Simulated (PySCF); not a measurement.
# B3H6NO: NMR shifts at several levels of theory, part 2 of 2

PySCF 2.14.0. Atoms count from 0.

## (9) NMR shieldings: wB97X-D/pcSseg-2

The job: settings as JSON, then the geometry in Å.

```
{"job": {"kind": "nmr", "xc": "wB97X-D", "basis": "pcSseg-2", "pop": false}, "charge": 0, "multiplicity": 1}
B      2.381384     0.108297     0.569341
N      0.995788     0.367326     0.508295
B     -0.013405    -0.561166     0.097999
O     -1.305065    -0.180423     0.090939
B     -2.603296     0.120784     0.066350
H      2.786885    -0.983258     0.250148
H      3.132275     0.980565     0.939221
H      0.674377     1.292237     0.781610
H      0.280785    -1.679212    -0.242352
H     -3.076004     0.589978    -0.945529
H     -3.266656    -0.072889     1.061468
```

With the program's defaults for keys left out, this is: GIAO wB97X-D/pcSseg-2 NMR shielding, non-relativistic, gas phase.

What it wrote:

```text
coarse grid: 9128 points
cycle   1  E = -208.1863405318  dE =  4.837e-01  |g| = 6.924e-01  |ddm| = 2.105e+00
cycle   2  E = -208.1646487847  dE =  2.169e-02  |g| = 8.275e-01  |ddm| = 5.916e-01
cycle   3  E = -208.2783655971  dE = -1.137e-01  |g| = 6.156e-02  |ddm| = 3.197e-01
cycle   4  E = -208.2790402249  dE = -6.746e-04  |g| = 3.981e-02  |ddm| = 6.332e-02
cycle   5  E = -208.2793500845  dE = -3.099e-04  |g| = 7.307e-03  |ddm| = 2.260e-02
cycle   6  E = -208.2793625533  dE = -1.247e-05  |g| = 1.483e-03  |ddm| = 6.692e-03
cycle   7  E = -208.2793632584  dE = -7.052e-07  |g| = 3.280e-04  |ddm| = 2.333e-03
final grid: 88056 points
cycle   8  E = -208.2837699104  dE = -1.415e-04  |g| = 7.417e-03  |ddm| = 7.160e-02
cycle   9  E = -208.2837696069  dE =  3.035e-07  |g| = 7.829e-03  |ddm| = 8.994e-03
cycle  10  E = -208.2837809622  dE = -1.136e-05  |g| = 3.065e-04  |ddm| = 3.258e-03
cycle  11  E = -208.2837810061  dE = -4.389e-08  |g| = 1.565e-04  |ddm| = 6.852e-04
cycle  12  E = -208.2837810125  dE = -6.428e-09  |g| = 4.527e-05  |ddm| = 2.048e-04
cycle  13  E = -208.2837810133  dE = -7.801e-10  |g| = 2.888e-05  |ddm| = 6.814e-05
converged SCF energy = -208.2837810133

GIAO shielding tensors (ppm)
atom      isotropic    diamagn.    paramagn.     s11        s22        s33       span
  0 B       50.865     192.286    -141.421     13.154     20.627    118.813    105.659
  1 N       98.553     321.453    -222.900    -23.673     98.658    220.673    244.346
  2 B       71.043     196.254    -125.211     48.943     69.213     94.975     46.032
  3 O       56.299     406.761    -350.461    -65.648     45.966    188.581    254.229
  4 B       56.956     194.685    -137.729      8.858     56.879    105.132     96.275
  5 H       25.936      29.066      -3.131     23.670     26.490     27.646      3.976
  6 H       26.022      28.493      -2.472     24.322     26.449     27.294      2.971
  7 H       25.613      33.539      -7.926     22.814     26.237     27.787      4.973
  8 H       26.467      29.284      -2.817     24.415     26.793     28.192      3.777
  9 H       26.010      29.531      -3.521     25.437     25.940     26.653      1.216
 10 H       26.013      28.739      -2.726     25.431     25.930     26.677      1.246
```

It took 34 s on 1 thread of Arm Neoverse V1, shared host; peak memory 1 GiB.

In short: δ B0 49.1, B4 43.0, B2 28.9, N1 161.5, H7 5.74, H5 5.38 ppm (means over like atoms).

## (10) NMR shieldings: LC-wPBE/pcSseg-2

The job, as its differences from that of step 9:

```diff
@@ -1,2 +1,2 @@
-{"job": {"kind": "nmr", "xc": "wB97X-D", "basis": "pcSseg-2", "pop": false}, "charge": 0, "multiplicity": 1}
+{"job": {"kind": "nmr", "xc": "LC-wPBE", "basis": "pcSseg-2", "pop": false}, "charge": 0, "multiplicity": 1}
 B      2.381384     0.108297     0.569341
```

Method: GIAO LC-wPBE/pcSseg-2 NMR shielding, non-relativistic, gas phase.

What it wrote:

```text
coarse grid: 9128 points
cycle   1  E = -208.1053934207  dE =  5.516e-01  |g| = 6.733e-01  |ddm| = 2.113e+00
cycle   2  E = -208.1125621493  dE = -7.169e-03  |g| = 7.272e-01  |ddm| = 5.664e-01
cycle   3  E = -208.1966564514  dE = -8.409e-02  |g| = 6.019e-02  |ddm| = 2.812e-01
cycle   4  E = -208.1975592225  dE = -9.028e-04  |g| = 3.485e-02  |ddm| = 7.890e-02
cycle   5  E = -208.1978022200  dE = -2.430e-04  |g| = 7.060e-03  |ddm| = 2.192e-02
cycle   6  E = -208.1978150657  dE = -1.285e-05  |g| = 1.333e-03  |ddm| = 6.873e-03
cycle   7  E = -208.1978158120  dE = -7.463e-07  |g| = 3.762e-04  |ddm| = 2.930e-03
final grid: 88056 points
cycle   8  E = -208.2020489163  dE = -1.199e-04  |g| = 5.469e-03  |ddm| = 5.930e-02
cycle   9  E = -208.2020519155  dE = -2.999e-06  |g| = 5.147e-03  |ddm| = 5.427e-03
cycle  10  E = -208.2020565863  dE = -4.671e-06  |g| = 4.302e-04  |ddm| = 2.177e-03
cycle  11  E = -208.2020566217  dE = -3.537e-08  |g| = 2.812e-04  |ddm| = 8.159e-04
cycle  12  E = -208.2020566348  dE = -1.310e-08  |g| = 5.711e-05  |ddm| = 1.626e-04
cycle  13  E = -208.2020566360  dE = -1.203e-09  |g| = 1.764e-05  |ddm| = 7.416e-05
cycle  14  E = -208.2020566361  dE = -1.664e-10  |g| = 4.075e-06  |ddm| = 3.473e-05
converged SCF energy = -208.2020566361

GIAO shielding tensors (ppm)
atom      isotropic    diamagn.    paramagn.     s11        s22        s33       span
  0 B       45.536     191.533    -145.997      3.221     12.164    121.223    118.001
  1 N      103.658     320.385    -216.726    -18.923    102.366    227.531    246.455
  2 B       68.144     195.163    -127.019     42.813     65.140     96.480     53.667
  3 O       58.281     405.472    -347.191    -62.704     47.346    190.200    252.904
  4 B       52.462     193.455    -140.994     -1.647     51.623    107.408    109.055
  5 H       25.711      29.057      -3.346     23.273     26.340     27.520      4.247
  6 H       25.798      28.632      -2.834     23.916     26.305     27.173      3.257
  7 H       25.521      33.197      -7.676     22.653     26.107     27.801      5.148
  8 H       26.322      29.360      -3.038     24.309     26.648     28.008      3.699
  9 H       25.874      29.447      -3.573     25.380     25.784     26.458      1.078
 10 H       25.877      28.763      -2.886     25.374     25.775     26.482      1.108
```

It took 46 s on 1 thread of Arm Neoverse V1, shared host; peak memory 0.99 GiB.

Key values: δ B0 53.4, B4 46.5, B2 30.8, N1 160.4, H7 5.80, H5 5.56 ppm (means over like atoms).

## (11) NMR shieldings: PBE0/STO-3G

The job, as its differences from that of step 10:

```diff
@@ -1,2 +1,2 @@
-{"job": {"kind": "nmr", "xc": "LC-wPBE", "basis": "pcSseg-2", "pop": false}, "charge": 0, "multiplicity": 1}
+{"job": {"kind": "nmr", "xc": "PBE0", "basis": "STO-3G", "pop": true}, "charge": 0, "multiplicity": 1}
 B      2.381384     0.108297     0.569341
```

With the program's defaults for keys left out, this is: GIAO PBE0/STO-3G NMR shielding, non-relativistic, gas phase.

What it wrote:

```text
coarse grid: 9128 points
cycle   1  E = -205.2841902420  dE =  4.217e-01  |g| = 5.193e-01  |ddm| = 3.976e+00
cycle   2  E = -205.1478740340  dE =  1.363e-01  |g| = 9.356e-01  |ddm| = 1.549e+00
cycle   3  E = -205.3700629063  dE = -2.222e-01  |g| = 8.040e-02  |ddm| = 9.394e-01
cycle   4  E = -205.3716253657  dE = -1.562e-03  |g| = 3.411e-02  |ddm| = 1.309e-01
cycle   5  E = -205.3719365053  dE = -3.111e-04  |g| = 5.763e-03  |ddm| = 4.220e-02
cycle   6  E = -205.3719490522  dE = -1.255e-05  |g| = 7.296e-04  |ddm| = 9.174e-03
cycle   7  E = -205.3719492497  dE = -1.975e-07  |g| = 1.237e-04  |ddm| = 1.222e-03
final grid: 88056 points
cycle   8  E = -205.3599758354  dE = -2.954e-06  |g| = 7.810e-03  |ddm| = 1.821e-02
cycle   9  E = -205.3599566600  dE =  1.918e-05  |g| = 1.158e-02  |ddm| = 2.135e-02
cycle  10  E = -205.3599933486  dE = -3.669e-05  |g| = 3.682e-04  |ddm| = 1.264e-02
cycle  11  E = -205.3599934001  dE = -5.150e-08  |g| = 7.748e-05  |ddm| = 6.484e-04
cycle  12  E = -205.3599934015  dE = -1.409e-09  |g| = 3.599e-05  |ddm| = 1.108e-04
cycle  13  E = -205.3599934019  dE = -3.478e-10  |g| = 2.081e-06  |ddm| = 4.243e-05
converged SCF energy = -205.3599934019

GIAO shielding tensors (ppm)
atom      isotropic    diamagn.    paramagn.     s11        s22        s33       span
  0 B       78.077     196.982    -118.905     39.020     52.326    142.885    103.865
  1 N      212.644     311.376     -98.732    131.892    200.510    305.531    173.639
  2 B      102.226     201.257     -99.030     86.289     94.130    126.259     39.971
  3 O      183.668     385.292    -201.624    -28.476    243.281    336.199    364.674
  4 B       88.060     199.168    -111.108     51.762     79.129    133.289     81.527
  5 H       27.311      30.999      -3.689     25.006     27.641     29.285      4.279
  6 H       27.409      30.092      -2.683     25.673     28.024     28.530      2.857
  7 H       26.794      31.240      -4.446     22.887     26.841     30.653      7.766
  8 H       27.718      32.209      -4.491     25.553     27.804     29.799      4.246
  9 H       27.461      30.843      -3.382     27.321     27.428     27.635      0.314
 10 H       27.468      30.270      -2.802     27.328     27.432     27.644      0.316
```

Run time: 2.3 s. Hardware: 1 thread of Arm Neoverse V1, shared host; peak memory 0.46 GiB.

In short: δ B0 50.7, B4 40.7, B2 26.5, N1 82.1, H7 5.81, H5 5.25 ppm (means over like atoms).

## (12) Nuclear shieldings: PBE0/6-31G

The job, as its differences from that of step 11:

```diff
@@ -1,2 +1,2 @@
-{"job": {"kind": "nmr", "xc": "PBE0", "basis": "STO-3G", "pop": true}, "charge": 0, "multiplicity": 1}
+{"job": {"kind": "nmr", "xc": "PBE0", "basis": "6-31G", "pop": true}, "charge": 0, "multiplicity": 1}
 B      2.381384     0.108297     0.569341
```

Level: GIAO PBE0/6-31G NMR shielding, non-relativistic, gas phase.

What it wrote:

```text
coarse grid: 9128 points
cycle   1  E = -207.9074291745  dE =  3.994e-01  |g| = 5.889e-01  |ddm| = 2.944e+00
cycle   2  E = -207.7884536662  dE =  1.190e-01  |g| = 9.828e-01  |ddm| = 1.009e+00
cycle   3  E = -207.9758293624  dE = -1.874e-01  |g| = 8.416e-02  |ddm| = 6.950e-01
cycle   4  E = -207.9771581010  dE = -1.329e-03  |g| = 4.134e-02  |ddm| = 9.689e-02
cycle   5  E = -207.9775116277  dE = -3.535e-04  |g| = 9.666e-03  |ddm| = 3.482e-02
cycle   6  E = -207.9775372945  dE = -2.567e-05  |g| = 1.430e-03  |ddm| = 9.909e-03
cycle   7  E = -207.9775379562  dE = -6.617e-07  |g| = 1.604e-04  |ddm| = 1.799e-03
final grid: 88056 points
cycle   8  E = -207.9449236284  dE = -7.136e-06  |g| = 7.768e-03  |ddm| = 1.463e-02
cycle   9  E = -207.9449065901  dE =  1.704e-05  |g| = 1.228e-02  |ddm| = 1.378e-02
cycle  10  E = -207.9449370403  dE = -3.045e-05  |g| = 8.519e-04  |ddm| = 8.299e-03
cycle  11  E = -207.9449372296  dE = -1.892e-07  |g| = 2.636e-04  |ddm| = 1.022e-03
cycle  12  E = -207.9449372433  dE = -1.372e-08  |g| = 3.950e-05  |ddm| = 1.844e-04
cycle  13  E = -207.9449372436  dE = -3.525e-10  |g| = 9.815e-06  |ddm| = 4.027e-05
converged SCF energy = -207.9449372436

GIAO shielding tensors (ppm)
atom      isotropic    diamagn.    paramagn.     s11        s22        s33       span
  0 B       69.552     194.177    -124.625     30.707     45.538    132.410    101.703
  1 N      115.933     326.232    -210.300     -0.294    117.017    231.074    231.368
  2 B       88.649     195.675    -107.026     68.175     88.040    109.733     41.558
  3 O       60.242     402.498    -342.257    -58.293     51.668    187.350    245.643
  4 B       74.171     194.605    -120.434     25.538     78.486    118.489     92.950
  5 H       26.217      29.604      -3.387     23.902     27.081     27.668      3.766
  6 H       26.291      29.033      -2.743     24.539     26.819     27.514      2.975
  7 H       26.587      32.168      -5.580     23.629     26.570     29.564      5.935
  8 H       26.837      30.224      -3.387     24.826     26.889     28.796      3.970
  9 H       26.127      29.518      -3.391     25.872     26.119     26.389      0.518
 10 H       26.129      29.099      -2.970     25.881     26.114     26.391      0.510
```

Run time: 4.1 s. Hardware: 1 thread of Arm Neoverse V1, shared host; peak memory 0.46 GiB.

This run: δ B0 43.6, B4 39.0, B2 24.5, N1 144.8, H9 6.48, H5 6.36 ppm (means over like atoms).

## (13) Comparing the runs: NMR shifts

Shifts (ppm) of some atoms, chosen among heavy atoms and hydrogens apart, means over like atoms, with basis size and wall time:

```tsv
run	H9	H5	B0	B4	B2	N1	O3	functions	time
PBE0/pcSseg-2	5.47	5.47	50.5	44.4	29.1	169.3	287.8	264	27 s
mPW1PW91/pcSseg-2	5.43	5.43	50.3	44.1	29.1	167.8	284.4	264	27 s
WP04/pcSseg-2	4.76	4.74	48.9	41.9	28.7	150.7	247.3	264	28 s
B97-2/pcSseg-2	5.35	5.32	48.1	42.1	28.0	162.1	273.7	264	26 s
BHandHLYP/pcSseg-2	5.21	5.23	50.7	44.6	30.5	161.2	263.0	264	26 s
CAM-B3LYP/pcSseg-2	5.41	5.42	52.3	45.9	30.3	170.1	286.8	264	36 s
wB97X-D/pcSseg-2	5.34	5.38	49.1	43.0	28.9	161.5	270.5	264	34 s
LC-wPBE/pcSseg-2	5.44	5.56	53.4	46.5	30.8	160.4	274.4	264	46 s
PBE0/STO-3G	5.14	5.25	50.7	40.7	26.5	82.1	158.0	31	2.3 s
PBE0/6-31G	6.48	6.36	43.6	39.0	24.5	144.8	258.2	57	4.1 s
```

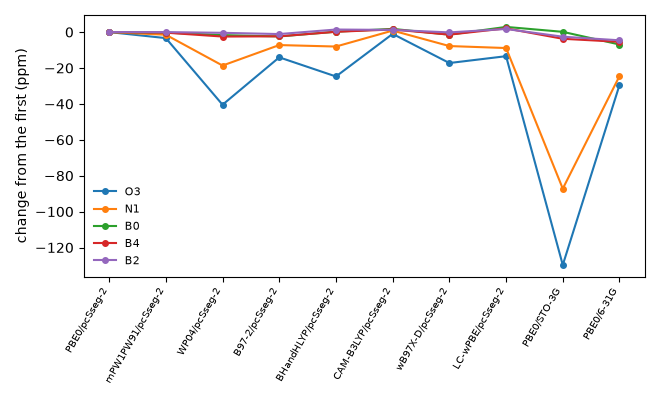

How five of the tabulated atoms move from run to run.

## (14) Summary of results

What follows sums up all 2 parts.

| quantity | value |
| --- | --- |
| point group | Cs |
| rotational constants (main isotopes) | 31.40, 2.29, 2.17 GHz |
| ¹H shifts against TMS (PBE0/pcSseg-2, means over atoms taken as alike) | 5.95, 5.47, 5.47, 4.97 ppm |
| ¹¹B shifts against BF3·OEt2 (PBE0/pcSseg-2) | 50.5, 44.4, 29.1 ppm |
| ¹⁵N shifts against NH3 (PBE0/pcSseg-2) | 169.3 ppm |
| ¹⁷O shifts against H2O (PBE0/pcSseg-2) | 287.8 ppm |
| range of the shift of O3 | 158.0 to 287.8 ppm |
| property runs in this session | 10, of which 0 failed and 1 gave unsound results |

What this shows: Single values in the summary come from the first run of each kind that ended normally (PBE0/pcSseg-2), which need not be the best level. The optimisation took 9 steps and gained 0.338 eV; among the close pairs (by a distance rule), B2–O3 changed most, from 1.262 to 1.347 Å. Across the 10 runs the shift of O3 moves most, between 158.0 (PBE0/STO-3G) and 287.8 ppm (PBE0/pcSseg-2). A minimal basis is unusable for shieldings, so that end is no result.
